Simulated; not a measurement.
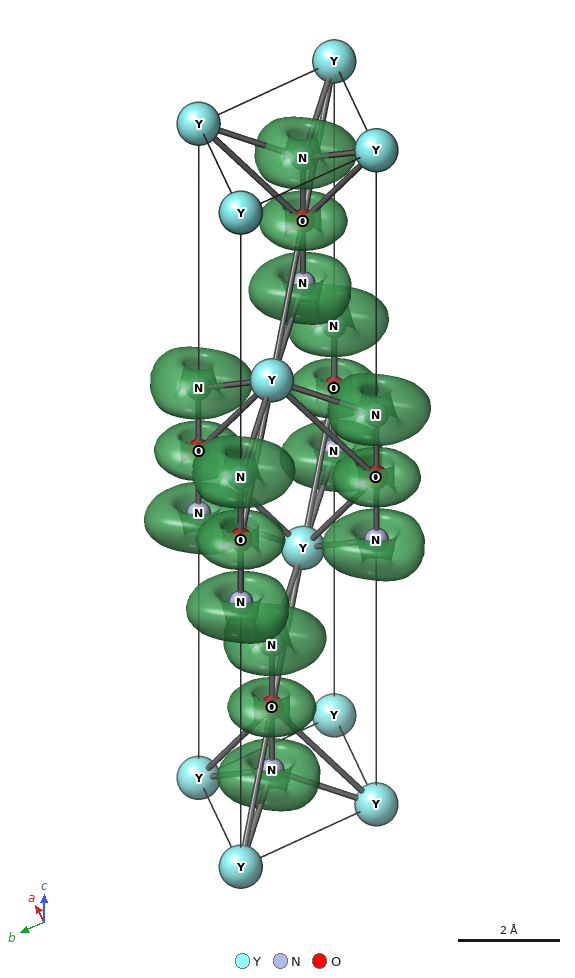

Figure. YN2O. Isosurface of the electron localisation function at 0.75 (green), seen at an oblique angle. Core shells and regions of very low density are left out. Sticks mark near contacts.

Space group R-3m; a structure generated by program, which may or may not match a known phase; computed without spin polarisation.

The calculation used DFT PBE, scalar-relativistic, plane waves, PAW.

Core electrons are frozen (PAW), and the valence fields are smoothed inside the atomic spheres.

> What do the ELF domains correspond to?

The surface consists of six regions wrapped around N (the valence shell of each) and three regions wrapped around O (the valence shell of each), counted in one cell of 12 atoms. Any copies at cell faces, edges or corners count once.

Values along some short contacts:
N–O (1.44 Å): the ELF peaks at about 0.70 between the atoms. Y–N (2.39 Å): the ELF peaks at about 0.90 in the valence shell of N, 0.7 Å from its nucleus, and drops to about 0.15 between the two atoms: no shared electron pair shows on this line.

Run time: the PBE cell relaxation behind this (4 atoms in its input) needed 3.3 min of wall time on one thread of Intel Xeon at 2.5 GHz (Skylake/Cascade Lake), with a peak memory of 0.51 GiB. The host was shared, so the time is rough. The program was a development build.
